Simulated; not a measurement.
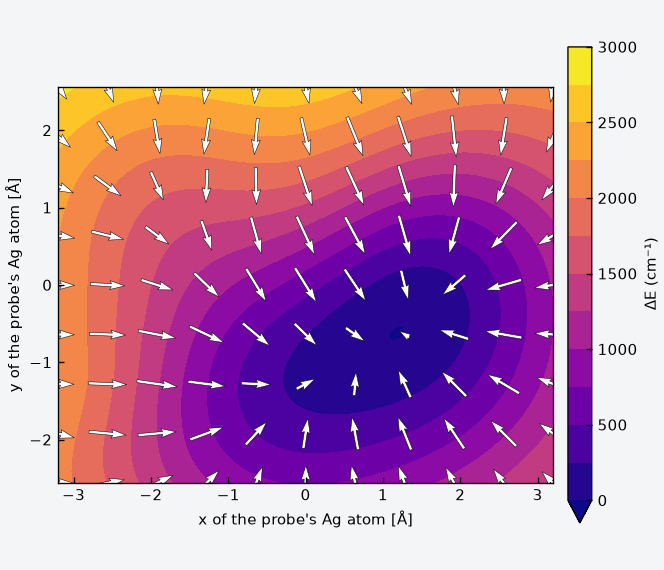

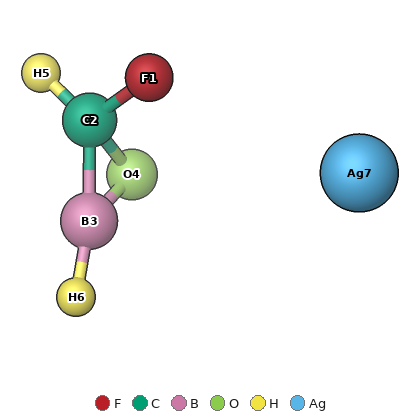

Energy landscape of CH₂BFO (SMILES FC1BO1) with the probe Ag+. 
- The probe is moved over a plane parallel to the molecule's main plane, 3.70 Å above it.
- First axis: x of the probe's Ag atom. Second axis: y of the probe's Ag atom.
- Nothing is relaxed (molecule and probe rigid).
- The scan uses an 11 × 9 grid.
- Points are written as (first, second).
- All energies are given in cm⁻¹ relative to the lowest grid point.
- Computed with an electronic-structure code, RKS B3LYP-D4/def2-SVP.

Drawn: filled contours, arrows along the force (downhill), their lengths compressed. Between grid points the surface is interpolated. The second picture is the structure at the lowest point.

### Describe this landscape.

The lowest grid point is at (1.28 Å, −0.64 Å) [nearest 1 F at 3.52 Å]. No other kind of well shows on this grid. The highest grid point, (−3.20 Å, 2.56 Å) [nearest 1 H at 3.61 Å], lies 2811 cm⁻¹ above the lowest. Fitted over the points near the minimum, the curvatures are about 0.045 and 0.12 eV/Å² along the soft and the stiff direction.

Grid values (cm⁻¹):

```csv
"y of the probe's Ag atom ↓, x of the probe's Ag atom →",−3.20,−2.56,−1.92,−1.28,−0.64,0.00,0.64,1.28,1.92,2.56,3.20
2.56,2811,2651,2568,2590,2648,2632,2505,2329,2187,2130,2153
1.92,2562,2307,2160,2168,2237,2207,2033,1816,1686,1697,1816
1.28,2359,2028,1812,1766,1786,1694,1446,1187,1096,1215,1462
0.64,2251,1881,1590,1430,1324,1132,825,568,550,795,1170
0.00,2221,1836,1457,1139,875,605,317,133,211,556,1015
−0.64,2216,1819,1355,895,522,253,63,0,161,540,997
−1.28,2209,1803,1271,757,379,176,107,156,357,698,1091
−1.92,2137,1722,1242,797,493,368,382,491,692,972,1285
−2.56,2088,1741,1359,1022,803,731,775,894,1069,1286,1521
```

Time for the 99 points that were run: 11 min on 1 thread of Arm Neoverse V1 (shared host).
